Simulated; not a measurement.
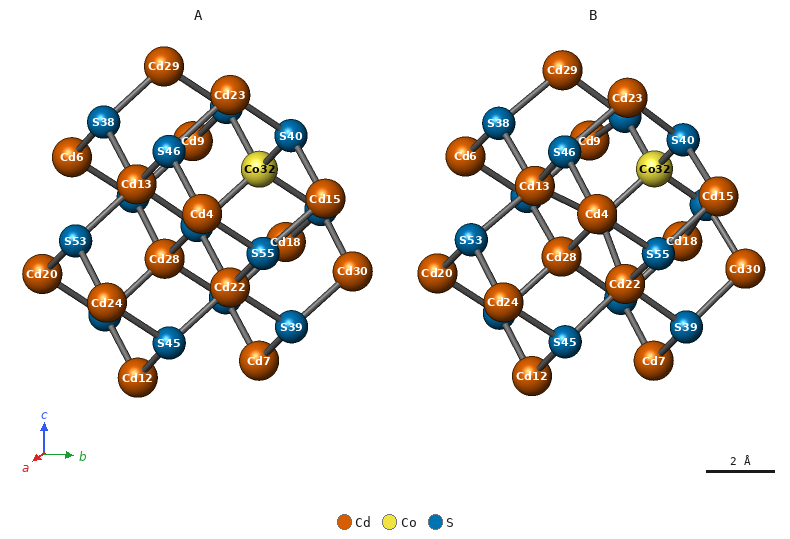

Two geometries of a defect cell of composition Cd₃₁CoS₃₂ (cell charge −1), drawn at one scale. One is the start of a relaxation, the other its converged end. Style: ball-and-stick. Shown: the atoms within 5.0 Å of the atom that moves most (axes of the cell of the calculation (origin shifted)), slightly off an axis.

Computed with DFT, PBEsol, PAW, plane waves. Settings: plane-wave cutoff 420 eV; k-point mesh 1 × 1 × 1; mesh shifted by (0.25, 0.25, 0.25); no spin polarisation; atoms relaxed in a fixed cell; force threshold 0.03 eV/Å; at most 80 steps.

### Which of the two is the end point?

Structure B is the relaxed one. The atom that moves furthest is an S atom (0.36 Å along [−3 2 2]). Largest moves by element: S 0.36 Å, Cd 0.16 Å, Co 0.06 Å. The cell doesn't change. Some distances before and after: Co–S 2.572 → 2.209 Å, Co–S 2.521 → 2.200 Å, Co–S 2.497 → 2.210 Å, Cd–S 2.486 → 2.539 Å. Among the angles between lasting bonds that change: Cd–S–Co 108.1° → 118.1°, S–Cd–S 108.4° → 117.7°, S–Cd–S 109.3° → 117.7°. Over 5 geometry steps the energy falls by 1.458 eV per cell of the calculation. Largest force component: 1 eV/Å at the start, 0.0063 eV/Å at the end. The run took 7.7 s on 1 × NVIDIA GB200 with 8 threads of Arm Neoverse-V2, peak memory 2.1 GiB.

Limits of the set-up: an element that often carries a moment was run without spin polarisation; the cell is charged, on a uniform background, and energies carry no finite-size correction.
